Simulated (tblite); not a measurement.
AlCl (charge +1): frequency calculation

- system: AlCl, charge +1, multiplicity 2, SMILES [Al]=[Cl+]
- method: GFN2-xTB harmonic vibrations, gas phase (tblite 0.8.0)

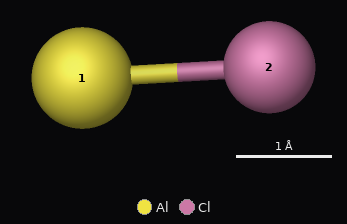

The input geometry (ball-and-stick view, seen at a tilt; atoms are numbered from 1 in the order of the input). Sticks mark near contacts. Bond lengths as drawn: Al–Cl 1.98 Å.

Input:
```
{"job": {"kind": "ir", "xc": "GFN2-xTB", "basis": "xTB"}, "charge": 1, "multiplicity": 2}
Al     0.522732     1.136648     0.017194
Cl    -0.748863     2.417950     0.839996
```

The first line tells a small driver script what to run in tblite; the rest is the geometry in Å.

Command:
```bash
OMP_NUM_THREADS=1 python <driver script> task.json out
```

Log:
```
mode    cm-1     km/mol
  1     638.1     11.29
ZPE 3.817  H(298)-E 12.861  G(298)-E -55.987 kJ/mol  S 230.92 J/(mol K)
```

Summary:

| quantity | value |
| --- | --- |
| outcome | converged |
| total energy | −139.7197 eV |
| zero-point energy | 0.9120 kcal/mol |
| hardware | 1 CPU thread, shared host |
| peak memory | 0.47 GiB |

A run of the GFN2-xTB harmonic vibrations calculation behind this (2 atoms in its input) took 0.05 s on one thread of Arm Neoverse V1. The machine was shared, so the time is rough.
